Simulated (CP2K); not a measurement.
**C2H2F2 (SMILES C=C(F)F): GFN1-xTB**

Aim: the energy change on altering one bond length of C2H2F2 at GFN1-xTB, from 2 runs. 

Program for the calculation: CP2K 2026.2.

## (1) The structure to begin with

C2H2F2 has 6 atoms, charge 0, and is taken as a singlet. As SMILES, `C=C(F)F`. Geometry: relaxed at PBE0-D4/def2-TZVP.

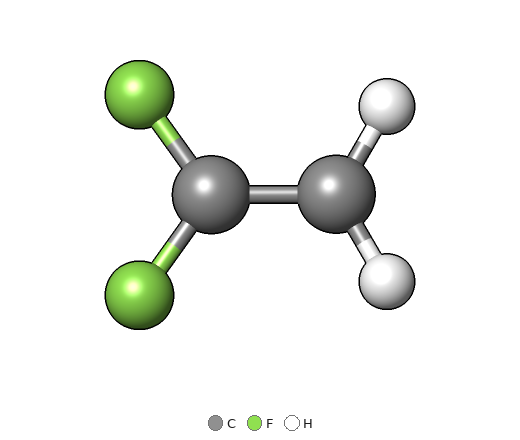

Viewed from a chosen angle; carbon grey, fluorine green, hydrogen white.

## (2) A single-point energy at GFN1-xTB

Input file qs.inp:

```
&GLOBAL
    PROJECT qs
    RUN_TYPE ENERGY
    PRINT_LEVEL MEDIUM
&END GLOBAL
&FORCE_EVAL
    METHOD QS
    &DFT
        &QS
            METHOD XTB
            EPS_DEFAULT 1.0E-10
            &XTB
                GFN_TYPE 1
                CHECK_ATOMIC_CHARGES F
            &END XTB
        &END QS
        &POISSON
            PERIODIC NONE
            POISSON_SOLVER ANALYTIC
        &END POISSON
        &SCF
            SCF_GUESS ATOMIC
            EPS_SCF 1.0E-06
            MAX_SCF 30
            &OT
                MINIMIZER CG
                PRECONDITIONER FULL_SINGLE_INVERSE
            &END OT
            &OUTER_SCF
                EPS_SCF 1.0E-06
                MAX_SCF 10
            &END OUTER_SCF
        &END SCF
        &PRINT
            &MOMENTS
                PERIODIC F
                REFERENCE COM
                MAX_MOMENT 1
            &END MOMENTS
            &MO_CUBES
                NLUMO 5
                NHOMO -1
                WRITE_CUBE F
            &END MO_CUBES
            &HIRSHFELD OFF
            &END HIRSHFELD
        &END PRINT
    &END DFT
    &SUBSYS
        &CELL
            ABC 13.7 14.7 15.1
            PERIODIC NONE
        &END CELL
        &COORD
            C      6.677300     7.889650     6.946000
            C      6.898200     7.024050     7.910500
            F      6.338300     7.055050     9.098000
            F      7.712400     5.996550     7.833400
            H      7.187400     7.779250     6.002000
            H      5.987600     8.703450     7.106200
        &END COORD
    &END SUBSYS
&END FORCE_EVAL
```

The run is started by

```
$ OMP_NUM_THREADS=1 cp2k.psmp qs.inp > qs.out
```

Output:

```text
CP2K| version string:                                       CP2K version 2026.2
[...]
 GLOBAL| Method name                                                        CP2K
[...]
 GLOBAL| Run type                                                         ENERGY
[...]
                             - Atoms:                                          6
[...]
                             - Spherical basis functions:                     20
[...]
 Number of electrons:                                                         24
[...]
     1 OT CG       0.80E-01    0.0     0.18390868       -15.4271529976 -1.54E+01
[...]
    13 OT CG       0.56E-01    0.0     0.00000079       -15.5603836117 -6.69E-11
  *** SCF run converged in    13 steps ***
[...]
 TB_DIPOLE| Moment [Debye]         -0.30946616       1.21254334      -1.35114355
 TB_DIPOLE| Derivative [a.u.]       0.00000000       0.00000000       0.00000000
[...]
 ENERGY| Total FORCE_EVAL ( QS ) energy [hartree]            -15.560383611676604
[...]
```

Run time: 0.48 s. Hardware: 1 thread of Arm Neoverse V1, shared host.

## (3) The distorted shape, same level

Input file molecule.inp:

```
&GLOBAL
    PROJECT molecule
    RUN_TYPE ENERGY
    PRINT_LEVEL MEDIUM
&END GLOBAL

&FORCE_EVAL
    METHOD QS
    &DFT
        CHARGE 0
        MULTIPLICITY 1
        &QS
            METHOD XTB
            EPS_DEFAULT 1.0E-10
            &XTB
                GFN_TYPE 1
                CHECK_ATOMIC_CHARGES F
            &END XTB
        &END QS
        &POISSON
            PERIODIC NONE
            POISSON_SOLVER ANALYTIC
        &END POISSON
        &SCF
            SCF_GUESS ATOMIC
            EPS_SCF 1.0E-06
            MAX_SCF 30
            &OT ON
                MINIMIZER CG
                PRECONDITIONER FULL_SINGLE_INVERSE
            &END OT
            &OUTER_SCF
                EPS_SCF 1.0E-06
                MAX_SCF 10
            &END OUTER_SCF
        &END SCF
        &PRINT
            &MOMENTS
                PERIODIC F
                REFERENCE COM
                MAX_MOMENT 1
            &END MOMENTS
            &MO_CUBES
                NLUMO 5
                NHOMO -1
                WRITE_CUBE F
            &END MO_CUBES
            &HIRSHFELD OFF
            &END HIRSHFELD
        &END PRINT
    &END DFT
    &SUBSYS
        &CELL
            ABC [angstrom] 13.7 14.7 15.5
            PERIODIC NONE
        &END CELL
        &COORD
            C      6.677300     7.889650     6.967882
            C      6.898200     7.024050     7.932382
            F      6.170336     7.064350     9.476118
            F      7.712400     5.996550     7.855282
            H      7.187400     7.779250     6.023882
            H      5.987600     8.703450     7.128082
        &END COORD
    &END SUBSYS
&END FORCE_EVAL
```

The run is started by

```
$ OMP_NUM_THREADS=1 cp2k.psmp -i molecule.inp -o molecule.out
```

Output:

```text
CP2K| version string:                                       CP2K version 2026.2
[...]
 GLOBAL| Method name                                                        CP2K
[...]
 GLOBAL| Run type                                                         ENERGY
[...]
                             - Atoms:                                          6
[...]
                             - Spherical basis functions:                     20
[...]
 Number of electrons:                                                         24
[...]
     1 OT CG       0.80E-01    0.0     0.22485418       -15.3146120806 -1.53E+01
[...]
    18 OT CG       0.44E-01    0.0     0.00000043       -15.5052067035 -9.33E-12
  *** SCF run converged in    18 steps ***
[...]
 TB_DIPOLE| Moment [Debye]          0.26908512       1.38232793      -2.91710875
 TB_DIPOLE| Derivative [a.u.]       0.00000000       0.00000000       0.00000000
[...]
 ENERGY| Total FORCE_EVAL ( QS ) energy [hartree]            -15.505206703509497
[...]
```

Run time: 0.52 s. Hardware: 1 thread of Arm Neoverse V1, shared host.

## (4) What came out

Level: GFN1-xTB.

| quantity | value |
| --- | --- |
| first shape: total energy | -15.56038 Eh |
| first shape: dipole moment (from atomic charges alone) | 1.84 D |
| first shape: HOMO energy | -12.56 eV |
| first shape: dispersion energy | -2.73 kJ/mol |
| distorted shape: total energy | -15.50521 Eh |
| distorted shape: dipole moment (from atomic charges alone) | 3.24 D |
| distorted shape: HOMO energy | -13.18 eV |
| distorted shape: dispersion energy | -2.71 kJ/mol |
| energy change with the C2–F3 bond stretched from 1.313 to 1.707 Å | 1.501 eV |

In words: With the C2–F3 bond stretched from 1.313 to 1.707 Å the energy rises by 1.50 eV (145 kJ/mol). The first shape isn't relaxed at this level, so the change isn't measured from a minimum. The dipole (first shape) comes from point charges on the atoms alone, without atomic dipoles, so it is partial. The dipole (distorted shape) comes from point charges on the atoms alone, without atomic dipoles, so it is partial.
